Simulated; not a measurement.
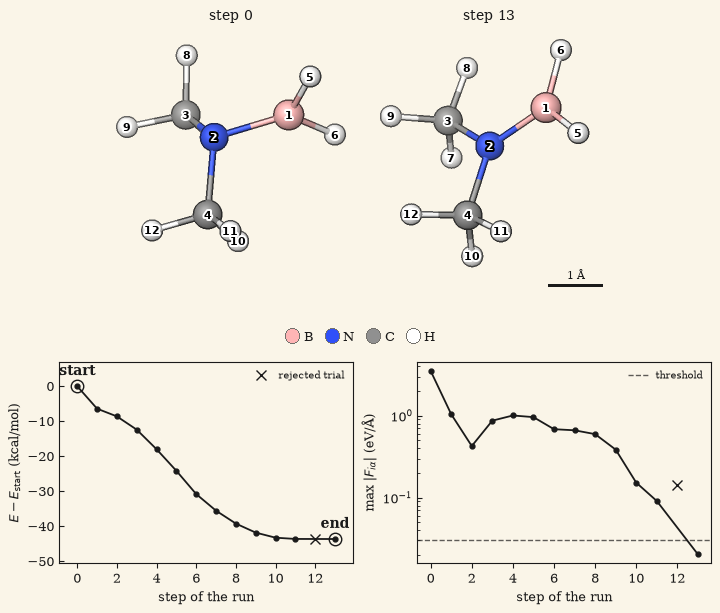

First and last geometry of a relaxation of C₂H₈BN (coarse preliminary run), with the history of the run. The picture is a ball-and-stick view, seen at a tilt.

The start comes from a force field.

All numbers below come from an electronic-structure code, RKS PBE-D4/def2-SVP. (force threshold 0.03 eV/Å; at most 200 steps)

Read the history and describe the run.

Answer. It converged. H6 moves most after the best rigid fit: 1.76 Å. By element the largest moves are H 1.76 Å, N 0.50 Å, C 0.20 Å, B 0.17 Å. Near-neighbour distances that change, for instance: B1–N2 1.473 → 1.401 Å, C3–H7 1.054 → 1.113 Å, C4–H10 1.169 → 1.114 Å, B1–H5 1.188 → 1.217 Å. Bond angles that change, for instance: B1–N2–C3 109.6° → 123.2°, B1–N2–C4 110.6° → 123.3°, H5–B1–H6 113.6° → 122.4°. After 12 accepted moves (13 points after the start) the energy has fallen by 43.6 kcal/mol. Largest force component: 3.5 eV/Å at the start, 0.02 eV/Å at the end. The line search rejected the trial step at point 12 of the run, counted from 0.

Run time: a run of the calculation behind this (12 atoms in its input) took 38 s on 2 threads (processor not recorded). The program was a development build.
